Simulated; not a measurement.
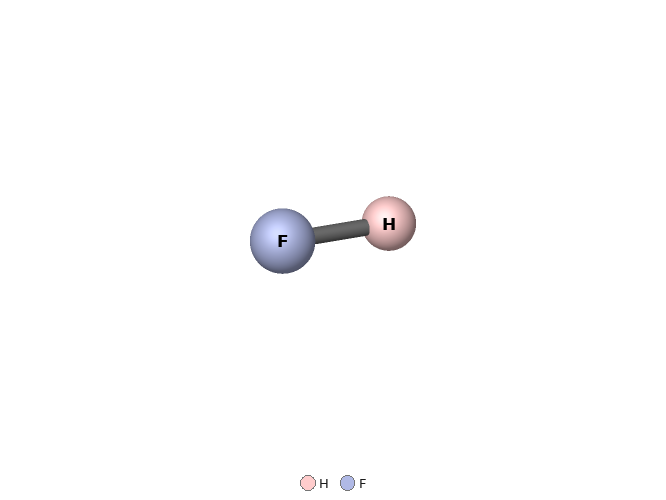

Sticks follow a distance rule. Harmonic vibrations computed with RKS PBE0-D4/def2-TZVP at a stationary point of the same level.

> Minimum or transition state?

A minimum: no imaginary frequency, and the lowest mode lies at 4153 cm⁻¹.

> How many vibrational modes are there, and where do they lie?

1 modes: 4153 cm⁻¹.

Cost: the PBE0-D4/def2-TZVP vibrational analysis behind this (2 atoms in its input) took 0.7 s on 4 threads of Arm Neoverse V2. The host was shared, so the time is rough. The program was a development build.
